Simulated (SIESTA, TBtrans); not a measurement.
**Transport through 17 atomic layers of ZnSe(001), Se-terminated, between Pd(100) leads (relaxed at zero bias, lead layers held)**

A study of how the conductance of 17 atomic layers of ZnSe(001), Se-terminated, between Pd(100) leads (relaxed at zero bias, lead layers held) changes with the level of theory. The current runs along the third cell vector; the first and last atoms are layers of the leads.

Method: PBE, numerical atomic orbitals (DZP), PseudoDojo norm-conserving files converted to PSML; other levels are named step by step, in the first sound run; inputs show where later runs differ, in SIESTA 5.4.2 and TBtrans 5.4.2.

In doubt: a PseudoDojo file used here is known to give poor structures and forces, which bears on pressures, cells, forces and phonons.

## (1) The structure

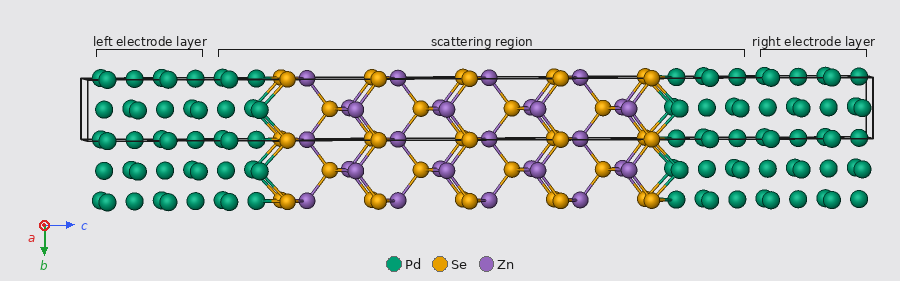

The cell as given, from the side, with the c axis across the page (palladium teal, selenium orange, zinc purple). 1×2×1 cells are drawn. Some periodic images of atoms are drawn too.

The cell holds 43 atoms: 26 Pd, 9 Se and 8 Zn. Its edges and angles: a = 3.940 Å, b = 3.940 Å, c = 50.809 Å, α = 90.0°, β = 90.0°, γ = 90.0°. Regions: left electrode layer, 8 atoms (8 Pd); scattering region, 27 atoms (10 Pd, 9 Se and 8 Zn); right electrode layer, 8 atoms (8 Pd). The structure's axis is c.

## (2) Relaxing the channel

Contact distances set the coupling to the leads, so they are relaxed before any transport step; the lead layers are held so that they stay copies of the electrode cell.

Contents of RELAX.fdf:

```
SystemLabel RELAX
NumberOfAtoms 43
NumberOfSpecies 3
%block ChemicalSpeciesLabel
  1 46 Pd
  2 34 Se
  3 30 Zn
%endblock ChemicalSpeciesLabel
LatticeConstant 1.0 Ang
%block LatticeVectors
  3.940000 0.000000 0.000000
  0.000000 3.940000 0.000000
  0.000000 0.000000 50.809237
%endblock LatticeVectors
AtomicCoordinatesFormat Ang
%block AtomicCoordinatesAndAtomicSpecies
  0.000000 0.000000 0.985000 1
  1.970000 1.970000 0.985000 1
  1.970000 0.000000 2.955000 1
  0.000000 1.970000 2.955000 1
  0.000000 0.000000 4.925000 1
  1.970000 1.970000 4.925000 1
  1.970000 0.000000 6.895000 1
  0.000000 1.970000 6.895000 1
  0.000000 0.000000 8.865000 1
  1.970000 1.970000 8.865000 1
  1.970000 0.000000 10.835000 1
  0.000000 1.970000 10.835000 1
  0.000000 0.000000 12.637221 2
  1.970000 0.000000 14.110021 3
  1.970000 1.970000 15.582820 2
  0.000000 1.970000 17.055620 3
  0.000000 0.000000 18.528420 2
  1.970000 0.000000 20.001219 3
  1.970000 1.970000 21.474019 2
  0.000000 1.970000 22.946819 3
  0.000000 0.000000 24.419618 2
  1.970000 0.000000 25.892418 3
  1.970000 1.970000 27.365218 2
  0.000000 1.970000 28.838017 3
  0.000000 0.000000 30.310817 2
  1.970000 0.000000 31.783617 3
  1.970000 1.970000 33.256416 2
  0.000000 1.970000 34.729216 3
  0.000000 0.000000 36.202016 2
  1.970000 0.000000 38.004237 1
  0.000000 1.970000 38.004237 1
  0.000000 0.000000 39.974237 1
  1.970000 1.970000 39.974237 1
  1.970000 0.000000 41.944237 1
  0.000000 1.970000 41.944237 1
  0.000000 0.000000 43.914237 1
  1.970000 1.970000 43.914237 1
  1.970000 0.000000 45.884237 1
  0.000000 1.970000 45.884237 1
  0.000000 0.000000 47.854237 1
  1.970000 1.970000 47.854237 1
  1.970000 0.000000 49.824237 1
  0.000000 1.970000 49.824237 1
%endblock AtomicCoordinatesAndAtomicSpecies
XC.Functional GGA
XC.Authors PBE
PAO.BasisSize DZP
PAO.EnergyShift 0.01 Ry
PAO.SplitNorm 0.15
Mesh.Cutoff 200 Ry
ElectronicTemperature 1200 K
Spin non-polarized
MaxSCFIterations 100
SCF.MustConverge false
SCF.DM.Tolerance 0.001
SCF.H.Tolerance 0.01 eV
SCF.Mixer.Method Pulay
SCF.Mixer.Weight 0.1
SCF.Mixer.History 8
WriteMullikenPop 1
%block kgrid.MonkhorstPack
  4 0 0 0.0
  0 4 0 0.0
  0 0 1 0.0
%endblock kgrid.MonkhorstPack
Diag.ParallelOverK true
MD.TypeOfRun Broyden
MD.Steps 14
MD.MaxForceTol 0.1 eV/Ang
MD.MaxDispl 0.15 Ang
Geometry.Must.Converge false
WriteForces true
WriteMDXmol true
%block Geometry.Constraints
  atom [1 -- 8]
  atom [36 -- 43]
%endblock Geometry.Constraints
```

Run with:

```sh
$ OMP_NUM_THREADS=1 mpirun -n 4 siesta RELAX.fdf > relax.out
```

What it wrote:

```text
[set-up: chosen lines alone; mixer, timer, moment and ruler lines and repeats of a warning are left out throughout]
                           *  WELCOME TO SIESTA  *
reinit: Reading from file RELAX.fdf
reinit: System Label: RELAX
Semicore shell(s) with  8 electrons included in the valence for Pd
Semicore shell(s) with 10 electrons included in the valence for Se
Semicore shell(s) with  8 electrons included in the valence for Zn
%block PAO.Basis                 # Define Basis set
# WARNING: This information might be incomplete!
Pd                    5                    # Species label, number of l-shells
 n=4   0   1                         # n, l, Nzeta
   2.568
   1.000
 n=5   0   2                         # n, l, Nzeta
   7.504      5.540
   1.000      1.000
 n=4   1   1                         # n, l, Nzeta
   2.914
   1.000
 n=5   1   1                         # n, l, Nzeta
   7.504
   1.000
 n=4   2   2                         # n, l, Nzeta
   4.908      3.224
   1.000      1.000
Se                    4                    # Species label, number of l-shells
 n=4   0   2                         # n, l, Nzeta
   4.566      3.195
   1.000      1.000
 n=4   1   2                         # n, l, Nzeta
   5.831      4.139
   1.000      1.000
 n=3   2   1                         # n, l, Nzeta
   2.360
   1.000
 n=4   2   1                         # n, l, Nzeta
   5.831
   1.000
Zn                    5                    # Species label, number of l-shells
 n=3   0   1                         # n, l, Nzeta
   2.063
   1.000
 n=4   0   2                         # n, l, Nzeta
   5.524      3.917
   1.000      1.000
 n=3   1   1                         # n, l, Nzeta
   2.281
   1.000
 n=4   1   1                         # n, l, Nzeta
   5.524
   1.000
 n=3   2   2                         # n, l, Nzeta
   3.525      2.132
   1.000      1.000
%endblock PAO.Basis
siesta: System type = bulk
initatomlists: Number of atoms, orbitals, and projectors:     43   808   774
redata: Spin configuration                          = none
redata: Mesh Cutoff                                 =   200.0000 Ry
redata: Max. number of SCF Iter                     =      100
Total number of electrons:   772.000000
siesta: k-grid: Number of k-points = 11
  [ 1 -- 8 ]
  [ 36 -- 43 ]
                        Begin Broyden opt. move =      0
Attempting to read DM from file... Failed...
InitMesh: MESH = 36 x 36 x 450 = 583200
InitMesh: Mesh cutoff (required, used) =   200.000   216.791 Ry
[...]
iscf     Eharris(eV)        E_KS(eV)     FreeEng(eV)     dDmax    Ef(eV) dHmax(eV)
   scf:    1   -63510.660957  -135232.592960  -135234.966451  1.260272 -1.005777**********
   scf:    2 10549178.897055  3185789.081931  3185787.581717481.732239 30.710682**********
   scf:    3  -843260.412089    86821.515100    86821.014233472.705584  3.484933**********
   scf:    4    98245.971209    21541.215387    21539.951550 28.769376  0.643474**********
   scf:    5  -125350.559138   -57385.117295   -57386.817138  0.713522 -0.177141**********
   scf:    6  -134742.014153   -99440.096956   -99441.811030  0.480553 -0.599182**********
   scf:    7  -108894.792890  -164224.188366  -164225.298033  4.698110 -3.251028662.601510
   scf:    8  -129315.533257  -150054.601773  -150055.328972  0.818937 -3.736349**********
   scf:    9  -152387.070299  -151505.543485  -151506.322578  0.357958 -3.915171**********
   scf:   10  -149275.353207  -150509.407619  -150510.289067  0.395148 -3.907415**********
   scf:   11  -173417.801616  -168647.987466  -168649.056464  0.862713 -3.519154392.600213
   scf:   12  -170517.341156  -169814.930515  -169816.206812  0.263889 -3.690647277.020223
[... 106 or more further cycles, with the geometry moves between them ...]
   scf:    9  -171007.369855  -171007.259145  -171008.904126  0.003670 -3.790818  2.032243
   scf:   10  -171007.296937  -171007.340913  -171008.985215  0.003191 -3.794583  1.007740
   scf:   11  -171005.732260  -171006.801942  -171008.448163  0.009217 -3.797155  6.209064
   scf:   12  -171007.045476  -171006.932622  -171008.578792  0.001142 -3.799129  5.153539
   scf:   13  -171007.346452  -171007.360876  -171009.004124  0.011307 -3.818311  0.282486
   scf:   14  -171007.347626  -171007.356953  -171009.000168  0.001232 -3.819498  0.466411
   scf:   15  -171007.351894  -171007.358957  -171009.002523  0.001524 -3.819056  0.445508
   scf:   16  -171007.361968  -171007.361836  -171009.005363  0.000608 -3.819468  0.082169
   scf:   17  -171007.361700  -171007.361868  -171009.005469  0.000171 -3.819372  0.033985
   scf:   18  -171007.361734  -171007.361820  -171009.005479  0.000185 -3.819850  0.042888
   scf:   19  -171007.361678  -171007.361763  -171009.005470  0.000091 -3.819860  0.051863
   scf:   20  -171007.361715  -171007.361765  -171009.005519  0.000114 -3.819982  0.007746
SCF Convergence by DM+H criterion
max |DM_out - DM_in|         :     0.0001136002
max |H_out - H_in|      (eV) :     0.0077456066
SCF cycle converged after 20 iterations
[...]
siesta: E_KS(eV) =          -171007.3618
[...]
Max    0.078807    constrained
[...]
outcoor: Relaxed atomic coordinates (Ang):
[...]
siesta: Final energy (eV):
siesta:  Band Struct. =  -27001.324543
siesta:       Kinetic =   71582.074029
siesta:       Hartree =  194582.019334
siesta:         Edftu =       0.000000
siesta:       Eso     =       0.000000
siesta:    Ext. field =       0.000000
siesta:         Exch. =  -24389.171451
siesta:         Corr. =   -1409.447651
siesta:     Bulk bias =       0.000000
siesta:   Exch.-corr. =  -25798.619102
siesta:  Ion-electron = -465677.394019
siesta:       Ion-ion =   54304.557993
siesta:       Ekinion =       0.000000
siesta: D3 dispersion =       0.000000
siesta:         Total = -171007.361765
siesta:         Fermi =      -3.819982
[...]
WARNING: BASIS_ENTHALPY and BASIS_HARRIS_ENTHALPY files are deprecated. They will be removed in future releases.
[...]
Job completed
Job completed
```

Elapsed: 15 min, on 4 MPI ranks of Arm Neoverse V2, shared host; peak memory 1.4 GiB.

The steps of the relaxation:

```tsv
step	energy less that of the first step (eV)
1	0.0000
2	-0.0361
3	-0.1345
4	-0.1355
```

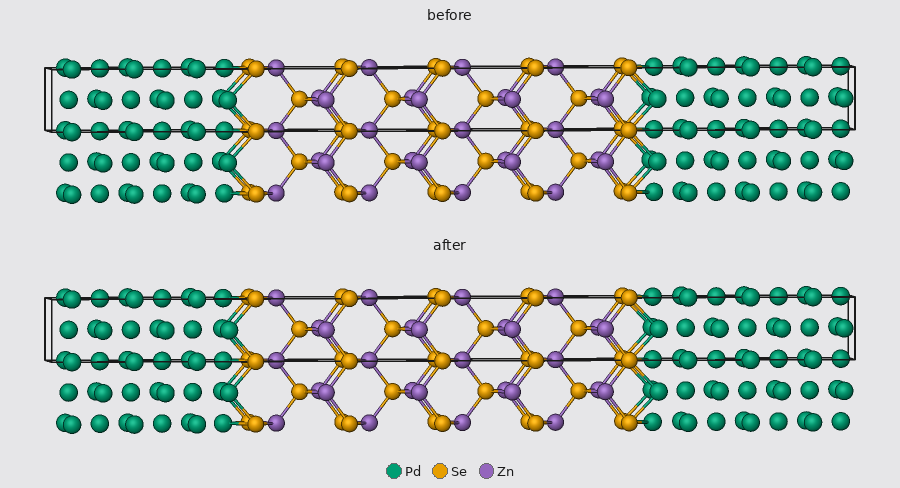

Before and after, at one scale.

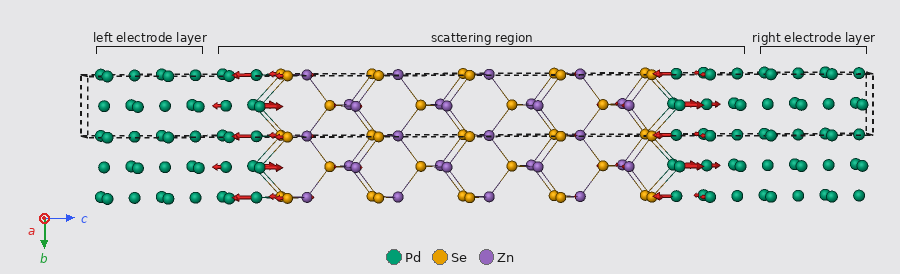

Displacements in the relaxation, exaggerated; the longest in the cell stands for 0.08 Å. 1×2×1 cells are drawn. Some periodic images of atoms are drawn too.

The atoms that moved most (Å):

```tsv
atom	dx	dy	dz	length
Pd11	0.000	0.000	-0.083	0.083
Pd31	0.000	0.000	0.082	0.082
Pd30	0.000	0.000	-0.080	0.080
Pd12	0.000	0.000	0.079	0.079
Pd10	0.000	0.000	-0.039	0.039
Pd33	0.000	0.000	0.038	0.038
Se13	0.000	0.000	-0.034	0.034
Se29	0.000	0.000	0.032	0.032
```

Numbers from this step:

```
free energy                            : -171009.0055 eV
Fermi energy                           : -3.820 eV
orbitals                               : 808
largest force component on a free atom : 0.07881 eV/Å
geometry steps                         : 5
```

The path lists 4 of the run's 5 geometries; the energy of the last one is missing from the table. From the first geometry to the last the energy changes by -0.143 eV.

## (3) One principal layer of the lead

This step: PBE, numerical atomic orbitals (DZP), PseudoDojo norm-conserving files converted to PSML; periodic bulk run (SIESTA 5.4.2).

System of this step: principal layer of the lead. The cell holds 8 atoms: 8 Pd. Cell: a = 3.940 Å, b = 3.940 Å, c = 7.880 Å, α = 90.0°, β = 90.0°, γ = 90.0°. The structure's axis is c.

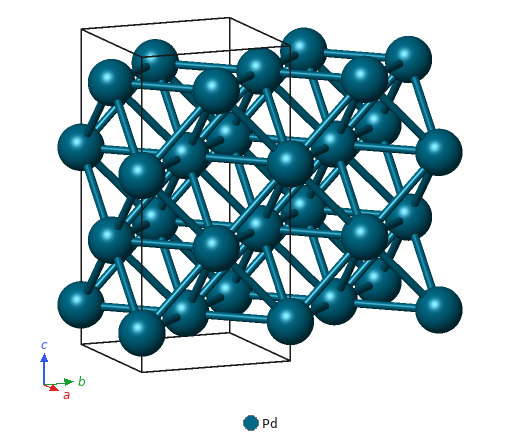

The cell of this step (palladium blue). 1×2×1 cells are drawn. Some periodic images of atoms are drawn too.

First the electrode alone: a periodic run of one principal layer, saved for the self-energies. Its Fermi level is the reference for all that follows.

Contents of ELEC.fdf:

```
SystemLabel ELEC
NumberOfAtoms 8
NumberOfSpecies 3
%block ChemicalSpeciesLabel
  1 46 Pd
  2 34 Se
  3 30 Zn
%endblock ChemicalSpeciesLabel
LatticeConstant 1.0 Ang
%block LatticeVectors
  3.940000 0.000000 0.000000
  0.000000 3.940000 0.000000
  0.000000 0.000000 7.880000
%endblock LatticeVectors
AtomicCoordinatesFormat Ang
%block AtomicCoordinatesAndAtomicSpecies
  0.000000 0.000000 0.985000 1
  1.970000 1.970000 0.985000 1
  1.970000 0.000000 2.955000 1
  0.000000 1.970000 2.955000 1
  0.000000 0.000000 4.925000 1
  1.970000 1.970000 4.925000 1
  1.970000 0.000000 6.895000 1
  0.000000 1.970000 6.895000 1
%endblock AtomicCoordinatesAndAtomicSpecies
XC.Functional GGA
XC.Authors PBE
PAO.BasisSize DZP
PAO.EnergyShift 0.01 Ry
PAO.SplitNorm 0.15
Mesh.Cutoff 300 Ry
ElectronicTemperature 300 K
Spin non-polarized
MaxSCFIterations 200
SCF.MustConverge true
SCF.DM.Tolerance 0.0001
SCF.H.Tolerance 0.001 eV
SCF.Mixer.Method Pulay
SCF.Mixer.Weight 0.05
SCF.Mixer.History 10
WriteMullikenPop 1
%block kgrid.MonkhorstPack
  8 0 0 0.0
  0 8 0 0.0
  0 0 12 0.0
%endblock kgrid.MonkhorstPack
Diag.ParallelOverK true
TS.HS.Save true
TS.DE.Save true
```

Run with:

```sh
$ OMP_NUM_THREADS=1 mpirun -n 4 siesta ELEC.fdf > periodic.lead.out
```

What it wrote:

```text
[set-up: chosen lines alone; mixer, timer, moment and ruler lines and repeats of a warning are left out throughout]
                           *  WELCOME TO SIESTA  *
reinit: Reading from file ELEC.fdf
reinit: System Label: ELEC
Semicore shell(s) with  8 electrons included in the valence for Pd
Semicore shell(s) with 10 electrons included in the valence for Se
Semicore shell(s) with  8 electrons included in the valence for Zn
%block PAO.Basis                 # Define Basis set
# WARNING: This information might be incomplete!
Pd                    5                    # Species label, number of l-shells
 n=4   0   1                         # n, l, Nzeta
   2.568
   1.000
 n=5   0   2                         # n, l, Nzeta
   7.504      5.540
   1.000      1.000
 n=4   1   1                         # n, l, Nzeta
   2.914
   1.000
 n=5   1   1                         # n, l, Nzeta
   7.504
   1.000
 n=4   2   2                         # n, l, Nzeta
   4.908      3.224
   1.000      1.000
Se                    4                    # Species label, number of l-shells
 n=4   0   2                         # n, l, Nzeta
   4.566      3.195
   1.000      1.000
 n=4   1   2                         # n, l, Nzeta
   5.831      4.139
   1.000      1.000
 n=3   2   1                         # n, l, Nzeta
   2.360
   1.000
 n=4   2   1                         # n, l, Nzeta
   5.831
   1.000
Zn                    5                    # Species label, number of l-shells
 n=3   0   1                         # n, l, Nzeta
   2.063
   1.000
 n=4   0   2                         # n, l, Nzeta
   5.524      3.917
   1.000      1.000
 n=3   1   1                         # n, l, Nzeta
   2.281
   1.000
 n=4   1   1                         # n, l, Nzeta
   5.524
   1.000
 n=3   2   2                         # n, l, Nzeta
   3.525      2.132
   1.000      1.000
%endblock PAO.Basis
siesta: System type = bulk
initatomlists: Number of atoms, orbitals, and projectors:      8   152   144
redata: Spin configuration                          = none
redata: Mesh Cutoff                                 =   300.0000 Ry
redata: Max. number of SCF Iter                     =      200
Total number of electrons:   144.000000
siesta: k-grid: Number of k-points = 424
Attempting to read DM from file... Failed...
InitMesh: MESH = 48 x 48 x 90 = 207360
InitMesh: Mesh cutoff (required, used) =   300.000   360.524 Ry
[...]
iscf     Eharris(eV)        E_KS(eV)     FreeEng(eV)     dDmax    Ef(eV) dHmax(eV)
   scf:    1   -29450.066745   -29485.292289   -29485.331885  0.466571 -4.824968  2.659064
   scf:    2   -29486.029108   -29485.668582   -29485.708199  0.018758 -4.911695  2.321378
   scf:    3   -29487.309479   -29486.851105   -29486.894308  0.125806 -5.512921  0.027051
   scf:    4   -29486.844147   -29486.848242   -29486.892102  0.005801 -5.543916  0.088212
   scf:    5   -29486.850481   -29486.850116   -29486.894755  0.006351 -5.534620  0.002425
   scf:    6   -29486.848281   -29486.849373   -29486.894194  0.002843 -5.549142  0.050518
   scf:    7   -29486.850560   -29486.850156   -29486.894755  0.002949 -5.534422  0.003205
   scf:    8   -29486.850127   -29486.850142   -29486.894756  0.000171 -5.535401  0.000379
mix: Pulay -- inversion failed, > SVD [rank/size] 4 / 7
   scf:    9   -29486.850152   -29486.850147   -29486.894757  0.000037 -5.535517  0.000171
SCF Convergence by DM+H criterion
max |DM_out - DM_in|         :     0.0000367666
max |H_out - H_in|      (eV) :     0.0001705788
SCF cycle converged after 9 iterations
[...]
siesta: E_KS(eV) =           -29486.8501
[...]
Max    0.006461    constrained
[...]
siesta: Final energy (eV):
siesta:  Band Struct. =   -4726.571936
siesta:       Kinetic =    9874.526635
siesta:       Hartree =    5747.681278
siesta:         Edftu =       0.000000
siesta:       Eso     =       0.000000
siesta:    Ext. field =       0.000000
siesta:         Exch. =   -4340.853594
siesta:         Corr. =    -261.008606
siesta:     Bulk bias =       0.000000
siesta:   Exch.-corr. =   -4601.862201
siesta:  Ion-electron =  -22291.705460
siesta:       Ion-ion =  -18215.490399
siesta:       Ekinion =       0.000000
siesta: D3 dispersion =       0.000000
siesta:         Total =  -29486.850147
siesta:         Fermi =      -5.535517
[...]
WARNING: BASIS_ENTHALPY and BASIS_HARRIS_ENTHALPY files are deprecated. They will be removed in future releases.
[...]
Mulliken Atomic Populations:
Atom #   charge [q] valence [e]  Species
     1     0.000000   18.000000  Pd
     2     0.000000   18.000000  Pd
     3     0.000000   18.000000  Pd
     4     0.000000   18.000000  Pd
     5    -0.000000   18.000000  Pd
     6    -0.000000   18.000000  Pd
     7    -0.000000   18.000000  Pd
     8    -0.000000   18.000000  Pd
--------------------
 Total    -0.000000
[...]
Job completed
Job completed
```

The job ended after 27 s (4 MPI ranks; peak memory 0.89 GiB).

Numbers from this step:

- free energy: -29486.8948 eV
- Fermi energy: -5.536 eV
- orbitals: 152
- largest coupling past the next principal layer: 0 eV

SIESTA lists orbital radii in bohr. The longest on the lead's atoms, 7.50 bohr, is 3.97 Å, so two such orbitals overlap up to 7.94 Å; the nearest atoms of layers two apart are 10.05 Å apart. The projectors of the pseudopotentials let the Hamiltonian reach a little farther than the overlap.

A principal layer may touch only the next one. The stored Hamiltonian has no element past the next layer.

(Part 1 of 3 ends here.)

[Logs are printed without paths, hosts, clocks, repeated set-up lines and the standing remarks that a program may print on its own settings, such as how far it seeks lower states.]

[Hosts, paths, dates, database ids (printed as entryN), source tags and the programs' standing remarks are cut or masked in the printed files.]

[The hand estimate by Mott's formula is printed only where it lies within 25 % of the full integral.]
